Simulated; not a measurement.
# SiC/TaC: a contact from a semiconductor to a metal, part 3 of 5

Aim: where the metal's Fermi level sits in the semiconductor's gap in SiC/TaC, and what the stack passes. The semiconductor is SiC zinc blende(111), undoped, with its far face capped by hydrogen, and the metal is TaC rock salt(111), in direct contact. After relaxation the nearest pair at the metal is Ta–Si at 3.00 Å, at a slant. The common net has a side of 3.097 Å, which strains the semiconductor by +0.0 % and the metal by -2.2 %, against typed lattice constants near PBE's. The first steps treat the bulk crystals alone.

PBE DFT, plane waves, PAW files (the session's first sound run).

So far. Step 4 (Relaxation): The largest force component on a free atom ends at 0.011 eV/Å. At one or more of this run's solves the program warned of density in the dipole ramp over its bound, where dipole, forces and levels can be off.

## Step 5: The contact's transmission, atomic planes in the barrier 6, gap between the electrodes 10.06 Å

This step: PBE DFT, plane waves, PAW files; ballistic transmission by layer matching between semi-infinite leads.

System of this step: SiC/TaC. The cell holds 34 atoms: 16 C, 10 Si, 7 Ta and 1 H. Its edges and angles: a = 3.097 Å, b = 3.097 Å, c = 56.638 Å, α = 90.0°, β = 90.0°, γ = 120.0°. Regions: left electrode, 14 atoms (7 C and 7 Si); barrier, 6 atoms (3 C and 3 Si); right electrode, 13 atoms (7 Ta and 6 C). Vacuum lies along c.

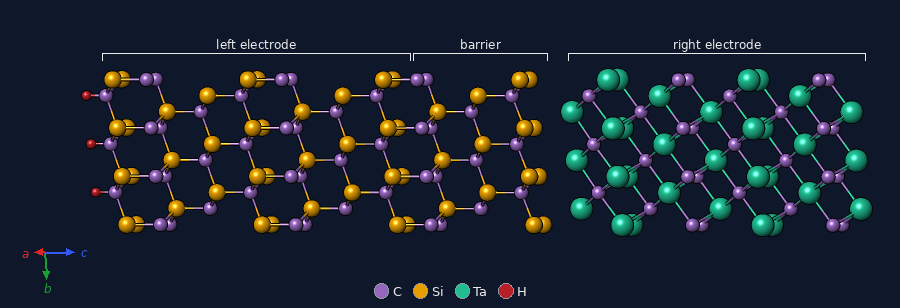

The cell of this step (carbon purple, silicon orange, tantalum teal, hydrogen red). Bonds to atoms that aren't drawn are left out. 1×3×1 cells are drawn. Some periodic images of atoms are drawn too.

The semiconductor is one lead and the metal the other. The lead's open channels mark its band edges against the Fermi level.

Contents of input.yaml:

```yaml
crystal:
  lattice:
    - [3.097, 0.0, 0.0]
    - [-1.5485, 2.6820806755, 0.0]
    - [0.0, 0.0, 56.6377765284]
  atoms:
    - { symbol: C, position: [0.66666667, 0.33333333, 0.1430140888] }
    - { symbol: Si, position: [0.0, 0.0, 0.1541746493] }
    - { symbol: C, position: [0.0, 0.0, 0.1876604818] }
    - { symbol: Si, position: [0.33333333, 0.66666667, 0.1988210423] }
    - { symbol: C, position: [0.33333333, 0.66666667, 0.2323068748] }
    - { symbol: Si, position: [0.66666667, 0.33333333, 0.2434674354] }
    - { symbol: C, position: [0.66666667, 0.33333333, 0.2769532678] }
    - { symbol: Si, position: [0.0, 0.0, 0.2881138284] }
    - { symbol: C, position: [0.0, 0.0, 0.3215996609] }
    - { symbol: Si, position: [0.33333333, 0.66666667, 0.3327602214] }
    - { symbol: C, position: [0.33333333, 0.66666667, 0.3662460539] }
    - { symbol: Si, position: [0.66666667, 0.33333333, 0.3774066144] }
    - { symbol: C, position: [0.66666667, 0.33333333, 0.4108819484] }
    - { symbol: Si, position: [0.0, 0.0, 0.4220460832] }
    - { symbol: C, position: [0.0, 0.0, 0.4555327198] }
    - { symbol: Si, position: [0.33333333, 0.66666667, 0.4666899015] }
    - { symbol: C, position: [0.33333333, 0.66666667, 0.5001935055] }
    - { symbol: Si, position: [0.66666667, 0.33333333, 0.5113039541] }
    - { symbol: C, position: [0.66666667, 0.33333333, 0.5448718062] }
    - { symbol: Si, position: [0.0, 0.0, 0.5571905126] }
    - { symbol: Ta, position: [0.33333333, 0.66666667, 0.5997261824] }
    - { symbol: C, position: [0.66666667, 0.33333333, 0.6210531357] }
    - { symbol: Ta, position: [0.0, 0.0, 0.6446928594] }
    - { symbol: C, position: [0.33333333, 0.66666667, 0.6678643313] }
    - { symbol: Ta, position: [0.66666667, 0.33333333, 0.6910358031] }
    - { symbol: C, position: [0.0, 0.0, 0.7142072749] }
    - { symbol: Ta, position: [0.33333333, 0.66666667, 0.7373787467] }
    - { symbol: C, position: [0.66666667, 0.33333333, 0.7605502185] }
    - { symbol: Ta, position: [0.0, 0.0, 0.7837216903] }
    - { symbol: C, position: [0.33333333, 0.66666667, 0.8068931622] }
    - { symbol: Ta, position: [0.66666667, 0.33333333, 0.830064634] }
    - { symbol: C, position: [0.0, 0.0, 0.8532361058] }
    - { symbol: Ta, position: [0.33333333, 0.66666667, 0.8764075776] }
    - { symbol: H, position: [0.66666667, 0.33333333, 0.1235924224] }
kpoints:
  mp_grid: { grid: [12, 12, 1] }
scf:
  occupations: { method: fermi_dirac, width: 0.1 }
  max_iter: 150
hamiltonian:
  xc: pbe
efield:
  axis: 3
  dipole_correction: true
output:
  transmission:
    kmesh: [18, 18]
    e_range: [-2.5, 2.5]
    de: 0.05
    leads: [[5, 7], [26, 28]]
  dos: { projected: true, e_range: [-6, 5], de: 0.05 }
  write_potential: true
  write_density: true
  volumetric_format: npy
  elf: true
```

The run is started by

```
$ dft run input.yaml --threads 4 --pin off --max-ram 10240MiB --backend cpu --events-out ev --progress --plain --runs-dir out
```

Numbers of over 12 decimals in the logs are rounded to 6 here.

The program printed:

```text
[...]
Crystal: 34 atoms, lattice volume = 470.456 Å³
Basis set: ecut = 420 eV, 9177 PW (Γ)
Bands: 132, of which v1, the nominal top of the filled ones, is band 98 counted from 1 (97 counted from 0)
Symmetry: 6 space group operations
[...]
k-points: 19 of 144 (time reversal used)
[...]
SCF iter   1: F=—  HF=-79924.278591 eV  |F-HF|=—  |Δ(HF+E_count)|=         —  Δρ=4.61e-3  dr2=5.05e0  ethr=1.77e-3  p=-0.099 e·Å  D=-3.82e-2 V/Å  ΔV_dip=2.16 eV  dr2_dipole=1.49e0  V_vac-E_F(+/−)=5.11/2.97 eV  ⟨swp⟩=10.2  Hψ=14016  notcnv=0  defer=150
[...]
SCF iter  17: F=-79924.203627 eV  HF=-79924.203627 eV  |F-HF|=7.32e-8  |Δ(HF+E_count)|=   6.53e-8  Δρ=2.65e-6  dr2=9.52e-8  ethr=5.10e-11  p=-0.063 e·Å  D=-2.44e-2 V/Å  ΔV_dip=1.38 eV  dr2_dipole=7.01e-9  V_vac-E_F(+/−)=4.82/3.46 eV  ⟨swp⟩=19.3  Hψ=12547  notcnv=0
[...]
SCF 1 converged in 17 iterations: F = -79924.203627 eV  dr2 = 9.52e-8
[...]
transmission: 174 of 1702 steps passed
transmission: 342 of 1702 steps passed
[...]
transmission: 1702 of 1702 steps passed
WARN: The output density's exchange-correlation potential varies sharply where the density is thin. Do not read a vacuum level from v_tot or v_xc, or from such a field of the output density. On a cell that repeats whose density bears no net charge and no dipole along the vacuum's axis use v_es (v_loc + v_h of the components); under efield.dipole_correction with no amplitude use v_es + v_field, which holds any externa [...]
SCF converged after 17 iterations
Free energy (F): -79924.203627 eV
[...]
Internal energy: -79924.000080 eV  (E = F + TS)
E sigma→0 (E₀):  -79924.101853 eV
Entropy (-TS):   -0.203547 eV (-5.987 meV/atom)
Fermi energy:    9.957809 eV
Dipole field:    D = -0.024465 V/Å  (p = -0.063608 e·Å, saw-weighted, corrected)
Work function:   Φ+ = 4.8173 eV (in doubt: plateau slope 1.4e-1 eV/Å)   Φ− = 3.4533 eV
[...]
--- Band table (eV; the first three rows and the last of 19) ---
  k-point 0: bands = [... 94 lower, 9.2564, 9.2947, 9.3343, 9.6031, 9.6031, 9.8848, 10.0976, 10.0976, ... 30 higher]
  k-point 1: bands = [... 94 lower, 9.1822, 9.1869, 9.2478, 9.4272, 9.6829, 9.8358, 10.1971, 10.3321, ... 30 higher]
  k-point 2: bands = [... 94 lower, 8.8869, 8.9796, 9.2818, 9.6725, 9.7160, 10.1128, 10.1284, 10.6259, ... 30 higher]
  k-point 18: bands = [... 94 lower, 9.3100, 9.5980, 10.7889, 10.8419, 10.8829, 10.9769, 11.1662, 11.2899, ... 30 higher]
--- Transmission ---
  basis      : 73 plane waves across, 46 finite elements along
  points     : 37, standing for a mesh of 18 x 18
  energies   : 101 from -2.500000 to 2.500000 eV about the Fermi level, 0.050000 eV apart; the leads are filled to 0.000000 eV, and channels, transmission and decay are at 0.000000 eV
  crystal 0  : C1Si1, at the sites [5, 7], period 2.5287 Å, over 24.02 Å; its Hamiltonian steps by up to 1.9 meV
    offset         : up to 0.0000 Å between an atom of the period and one for which it stands
    channels       : 0.000000e0 a spin
    conductance    : none, the energies end too early or step too widely for 300 K: set another output.transmission.e_range or a lower de, or, where they end at an eighth of basis.ecutwfc, a higher one
    slowest decay  : 0.1892 /Å at (0.0000, 0.0000)
  crystal 1  : Ta1C1, at the sites [26, 28], period 2.6248 Å, over 14.44 Å; its Hamiltonian steps by up to 13.1 meV
[...]
channels       : 1.203704e0 a spin
[...]
slowest decay  : 0.3050 /Å at (0.3333, 0.3333)
  junction   : crystal 0 to crystal 1, 19.48 to 41.64 Å
    transmission   : 0.000000e0 a spin
[...]
```

Wall time 3 min (4 threads of Arm Neoverse V1, shared host); peak memory 2.3 GiB; 12 min of CPU time.

The column dr2 measures how far the density is from self-consistency, as an energy; F and HF (Harris–Foulkes) agree once it is small.

Numbers from this step:

```yaml
free_energy: -79924.2036 eV
fermi_energy: 9.958 eV
level_to_which_the_leads_are_filled: 0 eV from the Fermi level
transmission_at_the_fermi_level_a_spin_zone_mean: 0
channels_of_the_lower_lead: 0
channels_of_the_upper_lead: 1.204
potential_step_in_the_lower_lead: 1.9 meV
potential_step_in_the_upper_lead: 13.1 meV
```

One spin. Transmission, zone mean against energy, zero at the Fermi level:

```tsv
energy (eV)	transmission, zone mean
-2.5000	0.0521
-2.2500	0.0364
-2.0000	0.0510
-1.7500	0.0963
-1.5000	0.200
-1.4500	0.213
-1.2500	0.172
-1.0000	0.0556
-0.7500	0
-0.5000	0
-0.2500	0
0.0000	0
0.2500	0
0.5000	0
0.7500	8.0e-4
1.0000	0.00266
1.2500	0.00572
1.5000	0.00603
1.7500	0.0313
2.0000	0.0654
2.2500	0.0877
2.5000	0.136
```

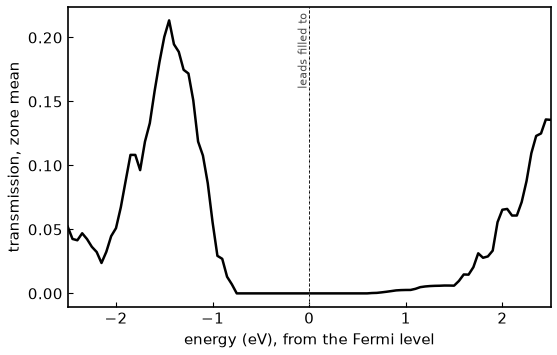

Transmission, zone mean against energy.

One spin. The open channels, zone mean by energy, zero at the Fermi level:

```tsv
energy (eV)	lower lead	upper lead
-2.500	1.61	0.481
-2.000	1.32	0.333
-1.500	0.676	0.627
-1.000	0.269	0.861
-0.500	0	1.06
0.000	0	1.20
0.500	0	1.43
1.000	0.0648	1.65
1.500	0.176	1.67
2.000	0.343	2.10
2.500	0.528	2.18
```

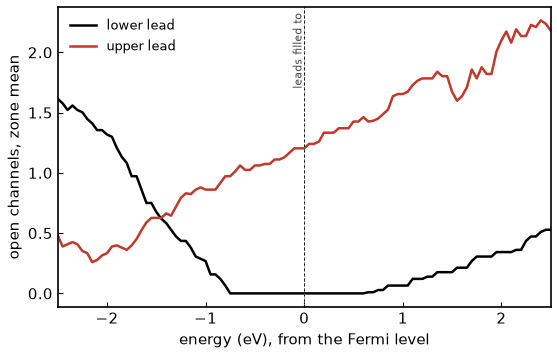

Open channels, zone mean against energy.

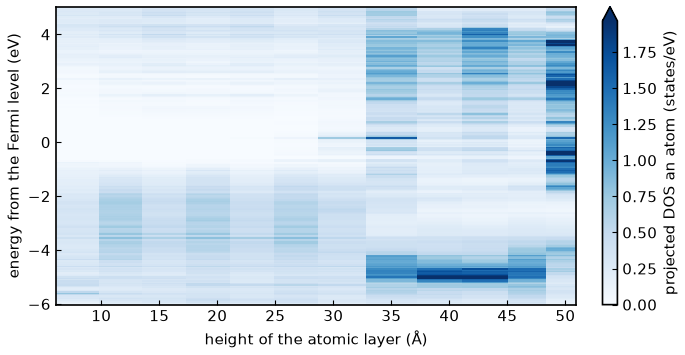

Projected DOS an atom over height of the atomic layer and energy from the Fermi level. Layers: H C Si C Si C Si C Si C Si C Si C Si C Si C Si C Si Ta C Ta C Ta C Ta C Ta C Ta C Ta; projections on atoms miss part of the total, and the computed bands can run out at the top of the range; a column is the mean of 3 neighbouring layers, the last of those left over.

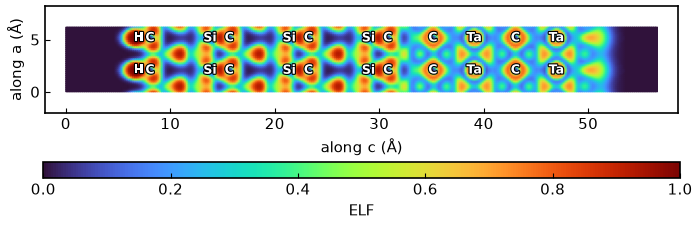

ELF in the ca plane at fractional y = 0.333, with atoms of C and Si and Ta and H within 0.2 Å of it. It is the smooth field of the valence electrons, not physical close to the nuclei.

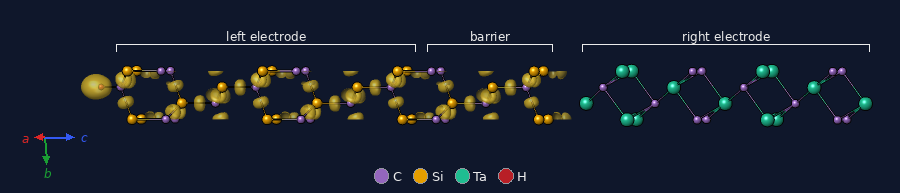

Surface of ELF = 0.85. Bonds to atoms that aren't drawn are left out.

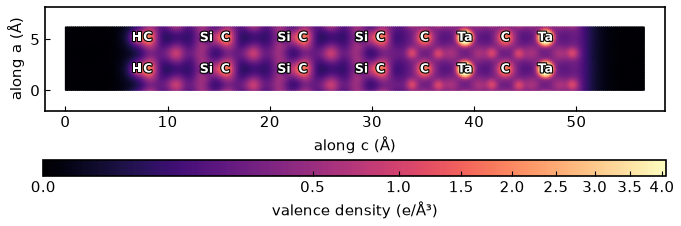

Valence density in the ca plane at fractional y = 0.333, with atoms of C and Si and Ta and H within 0.2 Å of it. It is the smooth field of the valence electrons, not physical close to the nuclei. The colour scale is stretched toward low values.

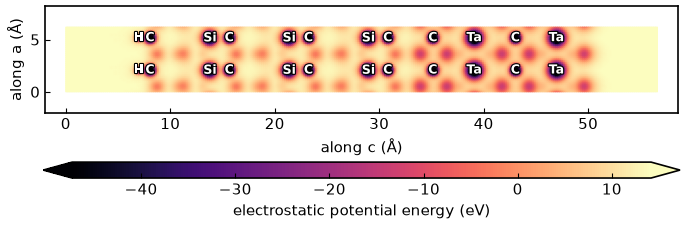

Electrostatic potential energy in the ca plane at fractional y = 0.333, with atoms of C and Si and Ta and H within 0.2 Å of it. With pseudopotentials it is smooth inside the atoms' cores, unlike the true potential.

The semiconductor's channels close between -0.80 and +0.65 eV. In the worse lead the potential repeats within 13 meV, which the program lets pass. At one or more of this run's solves the program warned of density in the dipole ramp over its bound, where dipole, forces and levels can be off.

(Continued in part 4 of 5.)

[Logs are printed without paths, hosts, clocks, repeated set-up lines and the standing remarks that a program may print on its own settings, such as how far it seeks lower states.]

[Hosts, paths, dates, database ids (printed as entryN), source tags and the programs' standing remarks are cut or masked in the printed files.]
